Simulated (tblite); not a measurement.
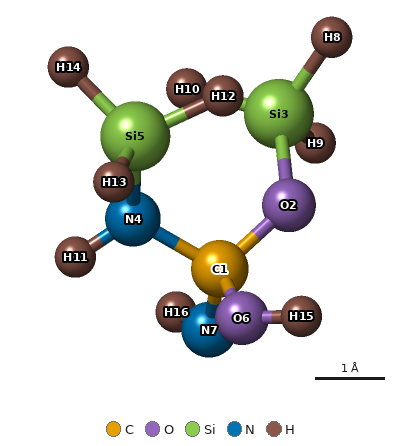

Figure 1. The starting structure (ball-and-stick view, seen at a tilt; atoms are numbered from 1 in the order of the input).

**Geometry relaxation of CH₉N₂O₂Si₂ (part 1 of 2)**

- system: CH₉N₂O₂Si₂, multiplicity 2, SMILES [NH]C(O)(N[SiH3])O[SiH3]
- method: GFN2-xTB geometry optimisation, gas phase (tblite 0.8.0)

### Input
```
{"job": {"kind": "relax", "xc": "GFN2-xTB", "basis": "xTB"}, "charge": 0, "multiplicity": 2}
C      0.153901    -1.661641    -0.920222
O      0.772879    -1.737275     0.323110
Si     2.359799    -1.048716     0.691765
N      0.205523    -0.262683    -1.395308
Si    -0.580013     0.964596    -0.306965
O     -1.168218    -2.040171    -0.801443
N      0.828449    -2.516516    -1.852032
H      2.382950    -0.620520     2.055183
H      3.353626    -2.059055     0.518767
H      2.631343     0.025500    -0.157757
H      0.054300    -0.142006    -2.385778
H     -0.415591     0.584395     1.036905
H     -1.954798     1.054370    -0.622421
H      0.028550     2.232000    -0.521104
H     -1.563217    -2.446016    -0.009190
H      1.722606    -2.283167    -2.292211
```

The first line tells a small driver script what to run in tblite; the rest is the geometry in Å.

Command:
```bash
OMP_NUM_THREADS=1 python <driver script> task.json out
```

### What the program printed
```
step      E/eV     max force
  0    -656.89053    2.792
  1    -657.23280    1.248
  2    -657.36819    0.931
  3    -657.41634    0.772
  4    -657.54896    0.829
  5    -657.58183    0.598
  6    -657.63204    0.681
  7    -657.65650    0.600
  8    -657.70707    0.763
  9    -657.74378    0.608
 10    -657.76536    0.292
 11    -657.77354    0.304
 12    -657.78204    0.297
 13    -657.79479    0.365
 14    -657.80494    0.398
 15    -657.81453    0.277
 16    -657.82592    0.327
 17    -657.83827    0.281
 18    -657.84853    0.218
 19    -657.85637    0.248
 20    -657.86200    0.259
 21    -657.86952    0.237
 22    -657.87918    0.215
 23    -657.88468    0.171
 24    -657.88810    0.165
 25    -657.89168    0.161
 26    -657.89753    0.217
 27    -657.90577    0.274
 28    -657.91358    0.302
 29    -657.91948    0.216
 30    -657.92446    0.216
 31    -657.92798    0.169
 32    -657.93034    0.148
 33    -657.93329    0.147
 34    -657.93599    0.151
 35    -657.93970    0.125
 36    -657.94330    0.119
 37    -657.94586    0.124
 38    -657.94606    0.533
 39    -657.94970    0.172
 40    -657.95217    0.103
 41    -657.95842    0.196
 42    -657.96287    0.235
 43    -657.96894    0.266
 44    -657.97423    0.200
 45    -657.97775    0.123
 46    -657.97973    0.280
 47    -657.98145    0.220
 48    -657.98512    0.208
 49    -657.99047    0.376
 50    -657.99361    0.263
 51    -657.99836    0.220
 52    -658.00448    0.234
 53    -658.01083    0.468
 54    -658.01763    0.377
 55    -658.02211    0.317
 56    -658.02545    0.362
 57    -658.03016    0.203
 58    -658.03878    0.441
 59    -658.04446    0.386
 60    -658.05323    0.405
 61    -658.05976    0.292
 62    -658.06454    0.185
 63    -658.06871    0.125
 64    -658.07410    0.152
 65    -658.07770    0.154
 66    -658.08296    0.195
 67    -658.08674    0.170
 68    -658.09070    0.159
 69    -658.09399    0.128
 70    -658.09611    0.093
 71    -658.09718    0.094
 72    -658.09775    0.074
 73    -658.09851    0.057
 74    -658.09940    0.064
 75    -658.09996    0.066
 76    -658.10046    0.085
 77    -658.10112    0.096
 78    -658.10239    0.110
 79    -658.10468    0.143
 80    -658.10782    0.171
 81    -658.11021    0.168
 82    -658.11157    0.105
 83    -658.11276    0.081
 84    -658.11419    0.084
 85    -658.11688    0.125
 86    -658.12141    0.159
 87    -658.12611    0.143
 88    -658.13002    0.128
 89    -658.13250    0.165
 90    -658.13432    0.103
 91    -658.13541    0.133
 92    -658.13725    0.111
 93    -658.13869    0.086
 94    -658.14112    0.124
 95    -658.14292    0.146
 96    -658.14624    0.151
 97    -658.14911    0.178
 98    -658.15218    0.156
 99    -658.15720    0.199
100    -658.16542    0.249
101    -658.17054    0.277
102    -658.17494    0.232
103    -658.18054    0.146
104    -658.18426    0.132
105    -658.18780    0.176
106    -658.19204    0.155
107    -658.19611    0.129
108    -658.19834    0.093
109    -658.19983    0.131
110    -658.20093    0.100
111    -658.20254    0.079
112    -658.20331    0.076
113    -658.20452    0.082
114    -658.20558    0.106
115    -658.20655    0.115
116    -658.20750    0.089
117    -658.20853    0.083
118    -658.20975    0.095
119    -658.21107    0.117
120    -658.21245    0.133
121    -658.21367    0.111
122    -658.21483    0.077
123    -658.21618    0.128
124    -658.21792    0.159
125    -658.22019    0.153
126    -658.22312    0.159
127    -658.22560    0.212
128    -658.22839    0.236
129    -658.23170    0.185
130    -658.23474    0.112
131    -658.23754    0.141
132    -658.24049    0.131
133    -658.24233    0.110
134    -658.24447    0.111
135    -658.24658    0.130
136    -658.24969    0.145
137    -658.25237    0.103
138    -658.25371    0.062
139    -658.25467    0.050
140    -658.25528    0.051
141    -658.25577    0.048
142    -658.25617    0.053
143    -658.25651    0.045
144    -658.25678    0.038
145    -658.25702    0.044
146    -658.25725    0.038
147    -658.25747    0.035
148    -658.25766    0.028
149    -658.25779    0.026
150    -658.25788    0.023
151    -658.25797    0.020
152    -658.25805    0.018
153    -658.25811    0.020
154    -658.25818    0.019
155    -658.25826    0.023
156    -658.25838    0.032
157    -658.25852    0.033
158    -658.25866    0.029
159    -658.25879    0.026
160    -658.25891    0.029
161    -658.25904    0.032
162    -658.25918    0.027
163    -658.25932    0.027
164    -658.25947    0.027
165    -658.25962    0.031
166    -658.25980    0.034
167    -658.25999    0.032
168    -658.26017    0.033
169    -658.26033    0.033
170    -658.26050    0.032
171    -658.26074    0.041
172    -658.26109    0.056
173    -658.26161    0.063
174    -658.26224    0.067
175    -658.26283    0.049
176    -658.26324    0.079
177    -658.26373    0.041
178    -658.26400    0.088
179    -658.26421    0.040
180    -658.26435    0.028
181    -658.26451    0.041
182    -658.26468    0.054
183    -658.26492    0.047
184    -658.26517    0.040
185    -658.26540    0.039
186    -658.26555    0.025
187    -658.26567    0.023
188    -658.26578    0.028
189    -658.26590    0.035
190    -658.26601    0.035
191    -658.26613    0.028
192    -658.26625    0.021
193    -658.26636    0.029
194    -658.26646    0.036
195    -658.26658    0.035
196    -658.26674    0.027
197    -658.26690    0.031
198    -658.26703    0.024
199    -658.26712    0.027
200    -658.26718    0.036
201    -658.26718    0.036
202    -658.26984    0.040
203    -658.27036    0.134
204    -658.27154    0.047
205    -658.27252    0.054
206    -658.27324    0.099
207    -658.27427    0.071
208    -658.27518    0.082
209    -658.27527    0.111
210    -658.27428    0.139
211    -658.27614    0.063
212    -658.27643    0.085
213    -658.27666    0.046
214    -658.27683    0.037
215    -658.27705    0.019
216    -658.27705    0.051
217    -658.27712    0.033
218    -658.27716    0.018
219    -658.27719    0.009
220    -658.27719    0.007
```

### Trajectory as extended XYZ (Å, eV, eV/Å), 26 frames, from step=0 to step=220
```
16
Properties=species:S:1:pos:R:3:forces:R:3 step=0 energy=-656.89053
C     0.1539   -1.6616   -0.9202    1.1780   0.1950  -0.2820
O     0.7729   -1.7373    0.3231    1.8560   1.0010   0.3650
Si    2.3598   -1.0487    0.6918   -2.2730  -1.6110  -0.1820
N     0.2055   -0.2627   -1.3953   -0.3850   0.4630   1.3490
Si   -0.5800    0.9646   -0.3070    0.7990  -1.4720  -1.5960
O    -1.1682   -2.0402   -0.8014   -0.7770   0.0830  -0.6430
N     0.8284   -2.5165   -1.8520   -0.7310   0.1430   0.2860
H     2.3829   -0.6205    2.0552   -0.4010   0.0810   0.6300
H     3.3536   -2.0591    0.5188    0.3840  -0.7000  -0.1740
H     2.6313    0.0255   -0.1578    0.2130   1.1800  -0.9740
H     0.0543   -0.1420   -2.3858   -0.0770  -0.2770   0.1150
H    -0.4156    0.5844    1.0369    0.1990  -0.4110   1.1440
H    -1.9548    1.0544   -0.6224   -1.1910   0.0370  -0.2800
H     0.0285    2.2320   -0.5211    0.5900   0.6860  -0.3400
H    -1.5632   -2.4460   -0.0092    1.2130   0.1560  -0.0950
H     1.7226   -2.2832   -2.2922   -0.5980   0.4460   0.6780
16
Properties=species:S:1:pos:R:3:forces:R:3 step=9 energy=-657.74378
C     0.1795   -1.5862   -0.9168    0.0600   0.1070   0.1480
O     0.8472   -1.7025    0.3171   -0.1630   0.1380  -0.3620
Si    2.3289   -1.1007    0.6424    0.0220  -0.0060   0.0260
N     0.2638   -0.1984   -1.3542   -0.1990  -0.4980   0.0450
Si   -0.6294    0.9200   -0.3433    0.0840  -0.2430  -0.1510
O    -1.1754   -1.8805   -0.7143    0.5530   0.0870   0.2380
N     0.7383   -2.4570   -1.8502   -0.2150   0.2680   0.0100
H     2.1553   -0.7067    2.0350    0.0010  -0.0460   0.0540
H     3.3076   -2.1751    0.4578   -0.0120   0.0230  -0.0270
H     2.6360    0.0552   -0.2060    0.0640  -0.1010   0.0660
H     0.0567   -0.1829   -2.3427    0.0500   0.1840  -0.0250
H    -0.4103    0.5374    1.0408   -0.0450  -0.0150   0.0980
H    -2.0444    1.0221   -0.6602   -0.1520  -0.0230  -0.0400
H     0.1113    2.1302   -0.6529    0.0920   0.3050  -0.1000
H    -1.2175   -2.4896    0.0311   -0.1160  -0.1350  -0.0640
H     1.6643   -2.1422   -2.1223   -0.0240  -0.0450   0.0830
16
Properties=species:S:1:pos:R:3:forces:R:3 step=18 energy=-657.84853
C     0.1712   -1.5672   -0.8858   -0.0210   0.1190   0.0760
O     0.8944   -1.6601    0.2944   -0.0900  -0.0800  -0.1430
Si    2.3743   -1.1031    0.6801   -0.0780   0.0340  -0.1590
N     0.2396   -0.1948   -1.3703   -0.0650  -0.1160   0.0810
Si   -0.6481    0.9304   -0.3747   -0.0550  -0.1360  -0.0250
O    -1.1598   -1.8500   -0.5753    0.1830   0.0800  -0.0010
N     0.6346   -2.3272   -1.9492    0.0620   0.0850   0.1100
H     2.1423   -0.7612    2.0839    0.1460  -0.0550  -0.1120
H     3.3198   -2.2026    0.4349   -0.0040   0.0780   0.0820
H     2.7197    0.0389   -0.1816    0.0580  -0.0950   0.1880
H     0.1093   -0.1452   -2.3725    0.0330  -0.0480   0.1210
H    -0.4492    0.5537    1.0168    0.0180   0.0440   0.0330
H    -2.0682    0.9936   -0.6819   -0.1540   0.0350  -0.0440
H     0.0891    2.1449   -0.7240    0.0090   0.1360  -0.0570
H    -1.1948   -2.6205    0.0076    0.0580   0.0470  -0.1270
H     1.6378   -2.1863   -2.0412   -0.0990  -0.1290  -0.0220
16
Properties=species:S:1:pos:R:3:forces:R:3 step=27 energy=-657.90577
C     0.1726   -1.5396   -0.8739   -0.0580   0.0500   0.0920
O     0.9354   -1.6976    0.2749    0.1520   0.0970  -0.1350
Si    2.4056   -1.1273    0.6777    0.1160   0.1190  -0.0590
N     0.2250   -0.1620   -1.3254   -0.0060  -0.1320   0.0090
Si   -0.7244    0.9692   -0.3925    0.0320  -0.2500  -0.0300
O    -1.1484   -1.8042   -0.5137    0.0860   0.0400  -0.0570
N     0.5667   -2.2961   -1.9723   -0.0600   0.0780   0.2390
H     2.2566   -0.8137    2.0949   -0.0520  -0.0300  -0.0350
H     3.3704   -2.2137    0.4628   -0.0390   0.0150  -0.0460
H     2.8227    0.0563   -0.1006   -0.1230  -0.2240   0.0980
H     0.1764   -0.1305   -2.3346    0.0510   0.0940   0.0620
H    -0.4761    0.6268    1.0019   -0.0470   0.0450   0.0190
H    -2.1501    1.0052   -0.7144    0.0110  -0.0080   0.0040
H    -0.0127    2.1896   -0.7822   -0.0250   0.1140  -0.0670
H    -1.1863   -2.6853   -0.1211   -0.0420   0.0100  -0.0390
H     1.5787   -2.3340   -2.0202    0.0040  -0.0180  -0.0550
16
Properties=species:S:1:pos:R:3:forces:R:3 step=36 energy=-657.94330
C     0.1989   -1.5043   -0.8364   -0.0680  -0.0700   0.0270
O     1.0296   -1.6889    0.2525   -0.0130  -0.0490   0.0610
Si    2.4924   -1.1582    0.6959    0.0100   0.0680  -0.0590
N     0.2350   -0.1285   -1.2785    0.0170  -0.0890   0.0220
Si   -0.7871    0.9808   -0.4121   -0.0110  -0.0560  -0.0190
O    -1.1040   -1.7534   -0.4018   -0.0410   0.1120  -0.0080
N     0.4845   -2.2960   -1.9369   -0.0420   0.0360  -0.0210
H     2.3137   -0.8969    2.1175    0.0130  -0.0120   0.0270
H     3.4347   -2.2509    0.4361    0.0220   0.0080  -0.0210
H     2.8929    0.0401   -0.0431    0.0080  -0.0250   0.0010
H     0.3122   -0.0632   -2.2825    0.0450   0.0160   0.0440
H    -0.5518    0.7359    1.0033    0.0080   0.0060   0.0120
H    -2.2085    0.9701   -0.7478   -0.0500  -0.1060  -0.0150
H    -0.1914    2.2321   -0.8911    0.0570   0.0930  -0.0260
H    -1.2165   -2.7057   -0.2919   -0.0310   0.0330   0.0080
H     1.4775   -2.4698   -2.0216    0.0770   0.0360  -0.0330
16
Properties=species:S:1:pos:R:3:forces:R:3 step=45 energy=-657.97775
C     0.2059   -1.4987   -0.7692   -0.0440  -0.0210  -0.0500
O     1.0509   -1.7315    0.2992    0.0030  -0.0270  -0.0320
Si    2.5255   -1.1790    0.6862   -0.0070  -0.0190  -0.0160
N     0.3061   -0.1234   -1.2015   -0.0030   0.0000   0.0130
Si   -0.8187    0.9664   -0.4413   -0.0380  -0.0480  -0.0160
O    -1.1053   -1.6637   -0.3272    0.0300  -0.0510   0.1080
N     0.4213   -2.2809   -1.8908   -0.0020   0.0150  -0.0600
H     2.3537   -0.9777    2.1185    0.0950   0.0420   0.0000
H     3.4961   -2.2297    0.3588   -0.0220  -0.0380   0.0010
H     2.9225    0.0204   -0.0597   -0.0900  -0.0160   0.0750
H     0.5350   -0.0469   -2.1787    0.0450   0.0590  -0.0160
H    -0.6096    0.8307    0.9956    0.0440   0.0080  -0.0170
H    -2.2209    0.7484   -0.7873   -0.0120   0.0380  -0.0620
H    -0.3128    2.2375   -0.9813   -0.0180  -0.0190   0.0020
H    -1.3452   -2.5969   -0.3918    0.0100   0.0440   0.0200
H     1.4075   -2.4318   -2.0681    0.0090   0.0340   0.0500
16
Properties=species:S:1:pos:R:3:forces:R:3 step=54 energy=-658.01763
C     0.2224   -1.4849   -0.7019   -0.0920  -0.0170  -0.0570
O     1.1311   -1.8220    0.2792    0.0630   0.0940   0.0570
Si    2.5934   -1.2589    0.6902    0.0070   0.0960  -0.0780
N     0.3186   -0.1161   -1.1420    0.0910  -0.0500   0.1510
Si   -0.9074    0.9340   -0.4976   -0.0110   0.0750  -0.0590
O    -1.0510   -1.6111   -0.1569    0.1150   0.2170   0.2860
N     0.3214   -2.2125   -1.8713   -0.0940  -0.1120  -0.1500
H     2.5324   -1.0553    2.1300   -0.0140  -0.0710   0.0350
H     3.5518   -2.2863    0.2664   -0.0160   0.0600   0.0270
H     2.8675    0.0133    0.0150    0.0700  -0.0340  -0.0170
H     0.8614    0.0325   -1.9760   -0.0150   0.0090   0.1050
H    -0.6742    0.9640    0.9477   -0.0970  -0.0540  -0.1030
H    -2.2543    0.5761   -0.9262   -0.0550   0.0110   0.0390
H    -0.5492    2.2103   -1.1272    0.0920   0.0220  -0.0140
H    -1.4398   -2.4234   -0.4837   -0.1420  -0.2280  -0.1210
H     1.2880   -2.4165   -2.0843    0.0990  -0.0200  -0.1010
16
Properties=species:S:1:pos:R:3:forces:R:3 step=63 energy=-658.06871
C     0.2328   -1.4920   -0.6386   -0.0280   0.0180  -0.0250
O     1.2034   -1.8576    0.2593    0.0210  -0.0820   0.0720
Si    2.6517   -1.2760    0.6830    0.0520  -0.0380  -0.0440
N     0.3390   -0.1201   -1.0606   -0.0400  -0.0680  -0.0660
Si   -0.9664    0.9233   -0.5902   -0.0360   0.0150   0.0360
O    -1.0006   -1.6144   -0.0095    0.0300  -0.0030  -0.0180
N     0.2304   -2.1687   -1.8500   -0.0960  -0.0270   0.0090
H     2.6410   -1.1755    2.1355   -0.0490   0.0240  -0.0110
H     3.5965   -2.2838    0.1988    0.0700   0.0440  -0.0130
H     2.8945    0.0165    0.0344    0.0900   0.0000   0.0550
H     1.0923    0.0702   -1.6974   -0.0670   0.0660  -0.0040
H    -0.8243    1.0235    0.8587   -0.0890   0.0450   0.0430
H    -2.2836    0.4586   -1.0167    0.0260   0.0230  -0.0550
H    -0.6512    2.1882   -1.2697    0.0860  -0.0910   0.0030
H    -1.5112   -2.2628   -0.5122   -0.0040   0.0420   0.0270
H     1.1678   -2.3863   -2.1634    0.0350   0.0320  -0.0100
16
Properties=species:S:1:pos:R:3:forces:R:3 step=72 energy=-658.09775
C     0.2311   -1.5061   -0.6235   -0.0130  -0.0020   0.0110
O     1.2392   -1.8692    0.2367   -0.0010  -0.0030  -0.0120
Si    2.6866   -1.2905    0.6720    0.0010  -0.0130   0.0200
N     0.3079   -0.1399   -1.0589    0.0660   0.0000  -0.0250
Si   -0.9927    0.9110   -0.5981   -0.0160   0.0270   0.0040
O    -0.9823   -1.6279    0.0436    0.0320  -0.0140  -0.0300
N     0.1865   -2.1814   -1.8360   -0.0140   0.0010   0.0090
H     2.6320   -1.2009    2.1240    0.0030  -0.0090   0.0020
H     3.6659   -2.2565    0.1726   -0.0110  -0.0160   0.0010
H     2.9772    0.0156    0.0736   -0.0130   0.0390  -0.0100
H     1.1044    0.1039   -1.6219   -0.0560  -0.0390   0.0180
H    -0.9485    1.0580    0.8548   -0.0300  -0.0020  -0.0170
H    -2.2940    0.4640   -1.0871    0.0220  -0.0120  -0.0350
H    -0.5846    2.1322   -1.3047   -0.0010   0.0200   0.0380
H    -1.5342   -2.2163   -0.4900    0.0250   0.0310   0.0620
H     1.1174   -2.3528   -2.1957    0.0040  -0.0090  -0.0360
16
Properties=species:S:1:pos:R:3:forces:R:3 step=81 energy=-658.11021
C     0.2452   -1.5081   -0.6012    0.0200  -0.0240  -0.0320
O     1.3099   -1.9070    0.1616    0.0160  -0.0280   0.0310
Si    2.7176   -1.2915    0.6693   -0.0010  -0.0710   0.0680
N     0.3272   -0.1351   -1.0230    0.0090  -0.0230   0.0640
Si   -1.0035    0.9071   -0.6332   -0.0630  -0.0080  -0.0490
O    -0.9225   -1.6293    0.1395    0.0760   0.1490   0.0150
N     0.1084   -2.1647   -1.8190   -0.0640   0.0740  -0.0310
H     2.6538   -1.2489    2.1253   -0.0160   0.0180  -0.0130
H     3.6877   -2.2585    0.1592    0.0500   0.0280   0.0030
H     2.9897    0.0410    0.1236   -0.0050   0.0170  -0.0190
H     1.1160    0.0921   -1.6009   -0.0070   0.0170  -0.0170
H    -1.1252    1.0704    0.8099    0.0190  -0.0750   0.0420
H    -2.2276    0.4137   -1.2628    0.0070   0.0350   0.0030
H    -0.5531    2.1618   -1.2454    0.0090   0.0000  -0.0460
H    -1.5194   -2.1704   -0.3896   -0.0770  -0.0790   0.0120
H     1.0079   -2.3297   -2.2520    0.0270  -0.0300  -0.0310
16
Properties=species:S:1:pos:R:3:forces:R:3 step=90 energy=-658.13432
C     0.2793   -1.4838   -0.5886   -0.0270  -0.0600  -0.0390
O     1.3922   -1.9678    0.0462   -0.0050  -0.0090  -0.0400
Si    2.7334   -1.3124    0.6809   -0.0190  -0.0490   0.0520
N     0.3900   -0.0902   -0.9427   -0.0540  -0.0780   0.0090
Si   -1.0152    0.8994   -0.6743   -0.0110  -0.0090  -0.0440
O    -0.8346   -1.5905    0.2383    0.0700   0.0640  -0.0400
N     0.0192   -2.0749   -1.8196   -0.0900   0.0270  -0.0030
H     2.6072   -1.2902    2.1361   -0.0160   0.0000  -0.0380
H     3.7351   -2.2490    0.1767    0.0380   0.0230   0.0580
H     2.9765    0.0384    0.1741    0.0240   0.0390  -0.0070
H     1.0752    0.1009   -1.6528    0.0350   0.0070   0.0010
H    -1.2734    0.9674    0.7577    0.0230   0.0200  -0.0090
H    -2.1701    0.4351   -1.4505    0.0560   0.0010   0.0560
H    -0.5126    2.1720   -1.2088   -0.0390   0.0100   0.0060
H    -1.4610   -2.1706   -0.2125    0.0000  -0.0270   0.0280
H     0.8709   -2.3407   -2.2989    0.0150   0.0400   0.0100
```

Run time: the GFN2-xTB geometry optimisation behind this (16 atoms in its input) took 6.5 s (wall time) on one thread of Arm Neoverse V1. The host was shared with other jobs, which can slow a run.
